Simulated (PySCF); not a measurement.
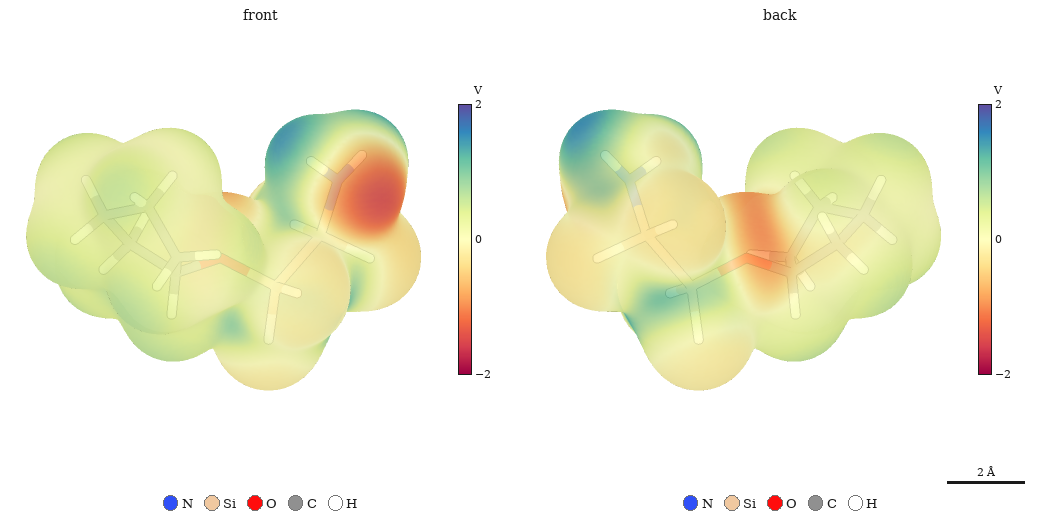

C5H15NOSi2 (SMILES N[SiH2][SiH2]OC1CCCC1). The electrostatic potential painted on the density surface at 0.002 e/bohr³, seen from the front and from behind; the colour scale runs from red (negative) to blue (positive).

Geometry: GFN2-xTB.

These are results of PySCF, PBE0/pcSseg-1, SCF density, gas phase, non-relativistic, not measurements.

Input

```
{"job": {"kind": "nmr", "xc": "PBE0", "basis": "pcSseg-1"}, "charge": 0, "multiplicity": 1}
N      3.665959     0.694966    -0.830751
Si     3.381779    -0.818420    -0.049582
Si     1.603851    -0.564301     1.361156
O      0.351228    -0.559983     0.329799
C     -1.021413    -0.510283     0.605519
C     -1.498634     0.929897     0.855051
C     -2.045420     1.391041    -0.492755
C     -2.755214     0.142699    -1.008574
C     -1.799369    -0.993237    -0.635536
H      2.888133     1.172620    -1.257219
H      4.487932     0.809771    -1.402093
H      3.277496    -1.949894    -0.997447
H      4.623842    -1.053833     0.695889
H      1.581523     0.640183     2.213436
H      1.425785    -1.656967     2.335071
H     -1.220298    -1.140810     1.480210
H     -2.294697     0.927271     1.600777
H     -0.679653     1.547366     1.218180
H     -1.221059     1.650001    -1.158645
H     -2.708087     2.250761    -0.404451
H     -3.707029     0.019169    -0.488625
H     -2.952046     0.180408    -2.078890
H     -2.322022    -1.929755    -0.449683
H     -1.074324    -1.158908    -1.433280
```

Run with:

```sh
OMP_NUM_THREADS=1 python probes_run.py task.json out
```

Question: Which sites attract a positive test charge, and which a negative one?

Answer: A positive charge is drawn to the negative regions and a negative charge to the positive ones. The most negative region (about −1.5 V) lies over N1, the most positive (about +1.5 V) over H10 and H11. N1 is a likely acceptor of a hydrogen bond.

Question: What dipole moment does the calculation give?

Answer: Its dipole moment is 1.52 D.

Timing: the PBE0/pcSseg-1 NMR shielding run behind this (24 atoms in its input) took 2.2 min on one thread of Arm Neoverse N1, with a peak memory of 1.1 GiB. The host was shared with other jobs, which can slow a run.
